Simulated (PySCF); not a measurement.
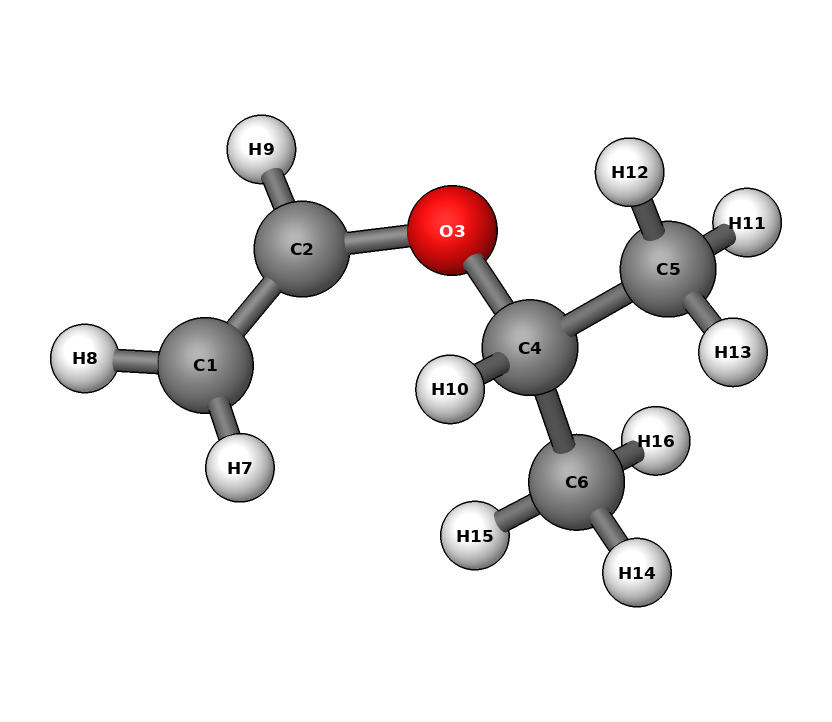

The computed structure is the end point of a PBE0-D3(BJ)/def2-SVP optimisation. No frequency run is at hand to confirm it as a minimum. Properties computed with GIAO LDA/pcSseg-1 NMR shielding, non-relativistic, gas phase (PySCF 2.14.0). Principal shieldings σ11 ≤ σ22 ≤ σ33, span Ω = σ33 − σ11, skew κ = 3(σiso − σ22)/Ω.

Give the shielding tensors of the C atoms.

```
atom    σ11    σ22    σ33   σiso      Ω      κ
  C1   −1.2  108.7  170.4   92.6  171.6  −0.28
  C2  −89.4   52.0   96.9   19.8  186.4  −0.52
  C4   74.3  103.3  150.7  109.4   76.4   0.24
  C5  137.0  148.4  183.8  156.4   46.8   0.51
  C6  140.6  160.2  186.2  162.3   45.6   0.14
```

Shieldings and span in ppm.

The LDA/pcSseg-1 NMR shielding run behind this (16 atoms in its input) took 28 s (wall time) on one thread of Arm Neoverse N1, with a peak memory of 0.57 GiB. The host was shared with other jobs.
